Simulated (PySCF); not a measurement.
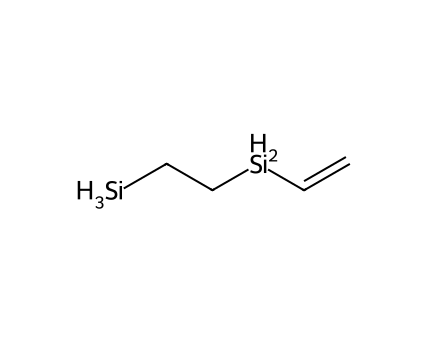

Figure made from data computed with PySCF.

2D structure.

> Transcribe the drawing into SMILES.

C=C[SiH2]CC[SiH3]

> Give the formula, hydrogens included.

C4H12Si2.

> An optimisation with PBE0-D3(BJ)/def2-SVP gave a structure of which point group?

C1. Other conformers may differ.

Time and hardware: the PBE0-D3(BJ)/def2-SVP geometry optimisation behind this (18 atoms in its input) took 38 s of wall time on one thread (processor not recorded).
